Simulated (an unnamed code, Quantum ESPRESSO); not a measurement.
# Sc(0001), 4 layers against a metal electrode, part 2 of 6

How does the Fermi level of Sc(0001), 4 layers move as charge is added against a counter-electrode?

Quantum ESPRESSO 7.5; plane-wave DFT, PBE, GBRV ultrasoft pseudopotentials; geometry by the unnamed code with PAW datasets.

So far. Step 2 (Relaxation with the unnamed code): The relaxation lowers the energy by 4 meV an atom. Held were the atoms numbered 1 and 2; the forces quoted are those on the free ones.

### Step 3. SCF with pw.x: charge -0.0285 e

ESM with bc3 puts vacuum below and a metal electrode at the cell's upper end, z = c/2, which holds the counter charge and sets the zero of potential. tot_charge counts missing electrons, so a negative value adds electrons. The energies and forces that the log prints for charged cells are not used here.

Level of this step: plane-wave DFT, PBE, GBRV ultrasoft pseudopotentials (Quantum ESPRESSO 7.5).

Input file q0.in:

```
&control
  prefix = 'q0'
  outdir = './out'
  pseudo_dir = './pseudo'
  calculation = 'scf'
  tprnfor = .true.
/
&system
  ibrav = 0
  nat = 4
  ntyp = 1
  ecutwfc = 40
  ecutrho = 200
  occupations = 'smearing'
  smearing = 'mv'
  degauss = 0.02
  assume_isolated = 'esm'
  esm_bc = 'bc3'
  tot_charge = -0.0285
/
&electrons
  conv_thr = 1e-08
  mixing_beta = 0.4
  electron_maxstep = 120
  mixing_mode = 'local-TF'
/
ATOMIC_SPECIES
  Sc  44.9559  sc_pbe_v1.uspp.F.UPF
CELL_PARAMETERS angstrom
  3.30999999998470 0.00000000000000 0.00000000000000
  1.65499999999235 2.86654408651325 0.00000000000000
  0.00000000000000 0.00000000000000 22.91421000000000
ATOMIC_POSITIONS crystal
  Sc  0.666666666667 0.666666666667 -0.147608591076
  Sc  0.000000000000 0.000000000000 -0.032480467576
  Sc  0.666666666667 0.666666666667 0.081789807884
  Sc  -0.000000000000 0.000000000000 0.191249633032
K_POINTS automatic
  12 12 1 0 0 0
```

Command:

```bash
> OMP_NUM_THREADS=1 mpirun -n 4 pw.x -nk 4 -in q0.in > q0.out
```

The log of the run:

```text
Program PWSCF v.7.5 starts
[citation notice left out]

     Parallel version (MPI & OpenMP), running on       4 processor cores
     Number of MPI processes:                 4
     Threads/MPI process:                     1

     MPI processes distributed on     1 nodes
[...]
Current dimensions of program PWSCF are:
     Max number of different atomic species (ntypx) = 10
     Max number of k-points (npk) =  40000
     Max angular momentum in pseudopotentials (lmaxx) =  4
     Message from routine setup:
     using ibrav=0 with symmetry is DISCOURAGED, use correct ibrav instead

     K-points division:     npool     =       4
     Subspace diagonalization in iterative solution of the eigenvalue problem:
     a serial algorithm will be used

     G-vector sticks info
     --------------------
     sticks:   dense  smooth     PW     G-vecs:    dense   smooth      PW
     Sum         547     433    139                70041    50275    8803

     Using Slab Decomposition

     bravais-lattice index     =            0
     lattice parameter (alat)  =       6.2550  a.u.
     unit-cell volume          =    1467.1959 (a.u.)^3
     number of atoms/cell      =            4
     number of atomic types    =            1
     number of electrons       =        44.03
     number of Kohn-Sham states=           26
     kinetic-energy cutoff     =      40.0000  Ry
     charge density cutoff     =     200.0000  Ry
     scf convergence threshold =      1.0E-08
     mixing beta               =       0.4000
     number of iterations used =            8  local-TF  mixing
     Exchange-correlation= SLA  PW   PBE  PBE
                           (   1   4   3   4   0   0   0)

     Effective Screening Medium Method
     =================================
     Boundary Conditions: Vacuum-Slab-Metal
     total charge in unit cell        =  -0.0285
     grid points for fit at edges     =        4

     celldm(1)=   6.254993  celldm(2)=   0.000000  celldm(3)=   0.000000
     celldm(4)=   0.000000  celldm(5)=   0.000000  celldm(6)=   0.000000

     crystal axes: (cart. coord. in units of alat)
               a(1) = (   1.000000   0.000000   0.000000 )
               a(2) = (   0.500000   0.866025   0.000000 )
               a(3) = (   0.000000   0.000000   6.922722 )

     reciprocal axes: (cart. coord. in units 2 pi/alat)
               b(1) = (  1.000000 -0.577350  0.000000 )
               b(2) = (  0.000000  1.154701  0.000000 )
               b(3) = (  0.000000  0.000000  0.144452 )

     PseudoPot. # 1 for Sc read from file:
     ./pseudo/sc_pbe_v1.uspp.F.UPF
     Pseudo is Ultrasoft + core correction, Zval = 11.0
     Generated by new atomic code, or converted to UPF format
     Using radial grid of  849 points,  6 beta functions with:
                l(1) =   0
                l(2) =   0
                l(3) =   1
                l(4) =   1
                l(5) =   2
                l(6) =   2
     Q(r) pseudized with  6 coefficients,  rinner =    1.200   1.200   1.200
                                                       1.200   1.200

     atomic species   valence    mass     pseudopotential
     Sc               11.00    44.95590     Sc( 1.00)

      6 Sym. Ops. (no inversion) found

   Cartesian axes

     site n.     atom                  positions (alat units)
         1        Sc     tau(   1) = (   1.0000000   0.5773503  -1.0218532  )
         2        Sc     tau(   2) = (   0.0000000   0.0000000  -0.2248532  )
         3        Sc     tau(   3) = (   1.0000000   0.5773503   0.5662081  )
         4        Sc     tau(   4) = (   0.0000000   0.0000000   1.3239681  )

     number of k points=    19  Marzari-Vanderbilt smearing, width (Ry)=  0.0200
                       cart. coord. in units 2pi/alat
        k(    1) = (   0.0000000   0.0000000   0.0000000), wk =   0.0138889
        k(    2) = (   0.0000000   0.0962250   0.0000000), wk =   0.0833333
        k(    3) = (   0.0000000   0.1924501   0.0000000), wk =   0.0833333
        k(    4) = (   0.0000000   0.2886751   0.0000000), wk =   0.0833333
        k(    5) = (   0.0000000   0.3849002   0.0000000), wk =   0.0833333
        k(    6) = (   0.0000000   0.4811252   0.0000000), wk =   0.0833333
        k(    7) = (   0.0000000  -0.5773503   0.0000000), wk =   0.0416667
        k(    8) = (   0.0833333   0.1443376   0.0000000), wk =   0.0833333
        k(    9) = (   0.0833333   0.2405626   0.0000000), wk =   0.1666667
        k(   10) = (   0.0833333   0.3367877   0.0000000), wk =   0.1666667
[...]
k(   19) = (   0.3333333  -0.5773503   0.0000000), wk =   0.0277778

     Dense  grid:    70041 G-vectors     FFT dimensions: (  30,  30, 200)

     Smooth grid:    50275 G-vectors     FFT dimensions: (  25,  25, 180)

     Check: negative core charge=   -0.000003

     Initial potential from superposition of free atoms

     starting charge      43.9904, renormalised to      44.0285

     negative rho (up, down):  8.650E-04 0.000E+00
     Starting wfcs are   52 randomized atomic wfcs

     Self-consistent Calculation

     iteration #  1     ecut=    40.00 Ry     beta= 0.40
     Davidson diagonalization with overlap
     ethr =  1.00E-02,  avg # of iterations =  1.0

     negative rho (up, down):  7.730E-04 0.000E+00

     total energy              =    -377.08699550 Ry
     estimated scf accuracy    <      11.19430518 Ry

     iteration #  2     ecut=    40.00 Ry     beta= 0.40
[...]
negative rho (up, down):  2.604E-05 0.000E+00

[...]
total energy              =    -377.12182013 Ry
     estimated scf accuracy    <       2.00451233 Ry

     iteration #  3     ecut=    40.00 Ry     beta= 0.40
[...]
total energy              =    -376.97012080 Ry
     estimated scf accuracy    <       1.29857855 Ry

     iteration #  4     ecut=    40.00 Ry     beta= 0.40
[...]
negative rho (up, down):  5.509E-08 0.000E+00

[...]
total energy              =    -376.98310067 Ry
     estimated scf accuracy    <       1.34539241 Ry

     iteration #  5     ecut=    40.00 Ry     beta= 0.40
[...]
total energy              =    -376.93518756 Ry
     estimated scf accuracy    <       0.41965921 Ry

     iteration #  6     ecut=    40.00 Ry     beta= 0.40
[...]
c_bands:  1 eigenvalues not converged
     c_bands:  3 eigenvalues not converged
     c_bands:  3 eigenvalues not converged
     c_bands:  5 eigenvalues not converged
[...]
negative rho (up, down):  2.673E-07 0.000E+00

[...]
total energy              =    -377.25208339 Ry
     estimated scf accuracy    <      40.28598167 Ry

     iteration #  7     ecut=    40.00 Ry     beta= 0.40
[...]
negative rho (up, down):  6.388E-06 0.000E+00

[...]
total energy              =    -377.29162019 Ry
     estimated scf accuracy    <      21.59588612 Ry

     iteration #  8     ecut=    40.00 Ry     beta= 0.40
[...]
negative rho (up, down):  2.523E-05 0.000E+00

[...]
total energy              =    -377.25086424 Ry
     estimated scf accuracy    <      16.95703192 Ry

     iteration #  9     ecut=    40.00 Ry     beta= 0.40
[...]
negative rho (up, down):  1.613E-04 0.000E+00

[...]
total energy              =    -376.91504904 Ry
     estimated scf accuracy    <      15.16949010 Ry

     iteration # 10     ecut=    40.00 Ry     beta= 0.40
[...]
c_bands:  1 eigenvalues not converged
[...]
negative rho (up, down):  2.066E-04 0.000E+00

[...]
total energy              =    -377.34584927 Ry
     estimated scf accuracy    <       3.07531379 Ry

     iteration # 11     ecut=    40.00 Ry     beta= 0.40
[...]
negative rho (up, down):  8.405E-05 0.000E+00

[...]
total energy              =    -377.33004547 Ry
     estimated scf accuracy    <       3.07967543 Ry

     iteration # 12     ecut=    40.00 Ry     beta= 0.40
[...]
negative rho (up, down):  1.818E-06 0.000E+00

[...]
total energy              =    -377.21545766 Ry
     estimated scf accuracy    <       2.74478850 Ry

[... 53 further iterations ...]
     iteration # 66     ecut=    40.00 Ry     beta= 0.40
[...]
negative rho (up, down):  5.501E-04 0.000E+00

[...]
total energy              =    -377.19015719 Ry
     estimated scf accuracy    <       0.00000032 Ry

     iteration # 67     ecut=    40.00 Ry     beta= 0.40
[...]
negative rho (up, down):  5.474E-04 0.000E+00

[...]
total energy              =    -377.19015863 Ry
     estimated scf accuracy    <       0.00000032 Ry

     iteration # 68     ecut=    40.00 Ry     beta= 0.40
[...]
negative rho (up, down):  5.479E-04 0.000E+00

[...]
total energy              =    -377.19015690 Ry
     estimated scf accuracy    <       0.00000031 Ry

     iteration # 69     ecut=    40.00 Ry     beta= 0.40
[...]
negative rho (up, down):  5.374E-04 0.000E+00

[...]
total energy              =    -377.19015625 Ry
     estimated scf accuracy    <       0.00000044 Ry

     iteration # 70     ecut=    40.00 Ry     beta= 0.40
[...]
negative rho (up, down):  5.337E-04 0.000E+00

[...]
total energy              =    -377.19015027 Ry
     estimated scf accuracy    <       0.00000030 Ry

     iteration # 71     ecut=    40.00 Ry     beta= 0.40
[...]
negative rho (up, down):  5.502E-04 0.000E+00

[...]
total energy              =    -377.19014798 Ry
     estimated scf accuracy    <       0.00000006 Ry

     iteration # 72     ecut=    40.00 Ry     beta= 0.40
[...]
negative rho (up, down):  5.521E-04 0.000E+00

[...]
total energy              =    -377.19014384 Ry
     estimated scf accuracy    <       0.00000032 Ry

     iteration # 73     ecut=    40.00 Ry     beta= 0.40
[...]
negative rho (up, down):  5.512E-04 0.000E+00

[...]
total energy              =    -377.19013969 Ry
     estimated scf accuracy    <       0.00000018 Ry

     iteration # 74     ecut=    40.00 Ry     beta= 0.40
[...]
negative rho (up, down):  5.531E-04 0.000E+00

[...]
total energy              =    -377.19014227 Ry
     estimated scf accuracy    <       0.00000003 Ry

     iteration # 75     ecut=    40.00 Ry     beta= 0.40
[...]
negative rho (up, down):  5.530E-04 0.000E+00

[...]
End of self-consistent calculation

          k = 0.0000 0.0000 0.0000 (  6303 PWs)   bands (ev):

   -51.1204 -51.0070 -50.6582 -50.5291 -29.8277 -29.7233 -29.5694 -29.5694
   -29.4677 -29.4677 -29.3389 -29.1326 -29.1326 -29.1074 -29.0058 -29.0058
    -6.0846  -5.3899  -4.3505  -3.2973  -1.2897  -1.1695  -0.6848  -0.1865
     0.1446   0.1485

          k = 0.0000 0.0962 0.0000 (  6283 PWs)   bands (ev):

   -51.1182 -51.0048 -50.6560 -50.5271 -29.8244 -29.7196 -29.5877 -29.5735
   -29.4868 -29.4719 -29.3352 -29.1536 -29.1369 -29.1041 -29.0222 -29.0096
    -5.9352  -5.2448  -4.2120  -3.1660  -1.2529  -1.1535  -0.7683  -0.2292
    -0.0168   0.0152

          k = 0.0000 0.1925 0.0000 (  6249 PWs)   bands (ev):

   -51.1122 -50.9986 -50.6497 -50.5215 -29.8157 -29.7098 -29.6371 -29.5849
   -29.5378 -29.4835 -29.3268 -29.2031 -29.1487 -29.1037 -29.0657 -29.0202
    -5.5024  -4.8279  -3.8205  -2.8047  -1.2171  -1.1867  -0.9108  -0.3760
    -0.3272  -0.2257

          k = 0.0000 0.2887 0.0000 (  6267 PWs)   bands (ev):

   -51.1039 -50.9902 -50.6411 -50.5139 -29.8041 -29.7035 -29.6968 -29.6055
   -29.6004 -29.4994 -29.3206 -29.2647 -29.1647 -29.1256 -29.1033 -29.0346
    -4.8352  -4.2012  -3.2612  -2.3348  -1.3852  -1.2687  -1.0081  -0.7452
    -0.6730  -0.2230

          k = 0.0000 0.3849 0.0000 (  6273 PWs)   bands (ev):

   -51.0957 -50.9817 -50.6325 -50.5063 -29.7933 -29.7681 -29.6873 -29.6695
   -29.6158 -29.5152 -29.3426 -29.3019 -29.1806 -29.1721 -29.1109 -29.0489
    -4.0264  -3.4923  -2.7323  -2.0354  -1.5709  -1.3781  -1.1772  -0.9440
    -0.8567  -0.2253

          k = 0.0000 0.4811 0.0000 (  6299 PWs)   bands (ev):

   -51.0896 -50.9755 -50.6262 -50.5008 -29.8160 -29.7847 -29.7214 -29.6753
   -29.6271 -29.5267 -29.3828 -29.3121 -29.1963 -29.1923 -29.1175 -29.0594
    -3.2351  -2.9094  -2.4987  -2.1226  -1.7061  -1.4447  -1.3426  -0.8503
    -0.7865  -0.1476

[...]
the Fermi energy is    -1.2370 ev

!    total energy              =    -377.19014128 Ry
     estimated scf accuracy    <          5.1E-09 Ry
     smearing contrib. (-TS)   =      -0.00545896 Ry
     internal energy E=F+TS    =    -377.18468232 Ry

     The total energy is F=E-TS. E is the sum of the following terms:
     one-electron contribution =  -25225.14023533 Ry
     hartree contribution      =   12602.75042796 Ry
     xc contribution           =     -53.16093949 Ry
     ewald contribution        =   12298.36606454 Ry

     convergence has been achieved in  75 iterations

     negative rho (up, down):  5.530E-04 0.000E+00

     Forces acting on atoms (cartesian axes, Ry/au):

     atom    1 type  1   force =     0.00000000    0.00000000    0.00969576
     atom    2 type  1   force =     0.00000000    0.00000000   -0.00907511
     atom    3 type  1   force =     0.00000000    0.00000000   -0.00114437
     atom    4 type  1   force =     0.00000000    0.00000000    0.00047094

     Total force =     0.013338     Total SCF correction =     0.000515

[...]
=------------------------------------------------------------------------------=
   JOB DONE.
=------------------------------------------------------------------------------=
[...]
```

This step gave:

| Item | Value |
| --- | --- |
| Fermi energy | -1.237 eV |
| vacuum line at the lower end of the cell, over the Fermi level | 3.581 eV |
| slope of the potential above | -0.5437 eV/Å |
| vacuum line at the upper end of the cell, over the Fermi level | 1.236 eV |

The potential energy, planar mean oscillates, so the rows of the table below give means over windows of 2.63 Å about each position, cut where the curve ends. Its maxima inside the range that stand out by 2 % of the span (Å: eV): -2.1: 0.933, 0.6: 0.676, 3.1: 0.414, 7.1: 3.26. Its minima: -3.4: -12.8, -0.7: -12.4, 1.8: -12.3, 4.3: -12.7.

Electrostatic potential energy of an electron; zero at the Fermi level. Potential energy, planar mean against z; means over each step:

| z (Å) | potential energy, planar mean (eV) |
| --- | --- |
| -10.15 | 3.58 |
| -7.52 | 3.55 |
| -4.89 | -0.480 |
| -2.26 | -5.13 |
| 0.37 | -5.24 |
| 3.00 | -5.74 |
| 5.63 | -1.97 |
| 8.26 | 2.87 |
| 10.89 | 1.78 |

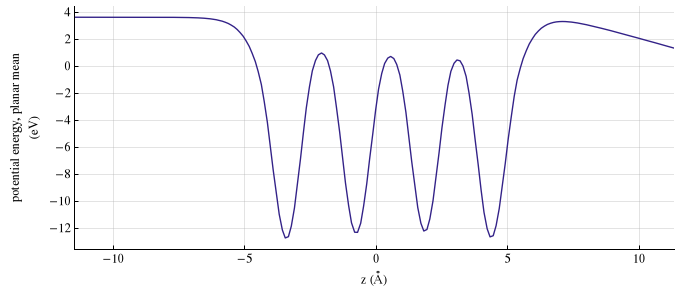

Potential energy, planar mean against z.

Routines nest. By routine:

| routine | calls |
| --- | --- |
| PWSCF | 1 |
| electrons | 1 |
| c_bands | 75 |
| cegterg | 376 |
| h_psi | 2182 |
| fftw | 58282 |
| vloc_psi | 2182 |
| mix_rho | 75 |
| sum_band | 75 |
| ffts | 9181 |
| calbec | 2577 |
| add_vuspsi | 2182 |
| s_psi | 2182 |
| h_psi:calbec | 2182 |

The run needed 75 iterations to bring the estimated error under 1e-08 Ry.

Inside the slab this potential holds the local part of the pseudopotentials, which can be repulsive at the nuclei; only its value in the vacuum has a meaning of its own.

Gauss's law asks for a slope of 180.95 q/A = -0.544 eV/Å in the gap; the run gives -0.544.

[end of part 2 of 6]

[Logs are printed without paths, hosts, clocks, repeated set-up lines and the standing remarks that a program may print on its own settings, such as how far it seeks lower states.]

[Hosts, paths, dates, database ids (printed as entryN), source tags and the programs' standing remarks are cut or masked in the printed files.]

[Maps of the electrostatic potential energy from the unnamed code leave out the sawtooth potential of an applied field or a dipole correction, so their vacuum need not be flat; planar profiles and work functions include it.]
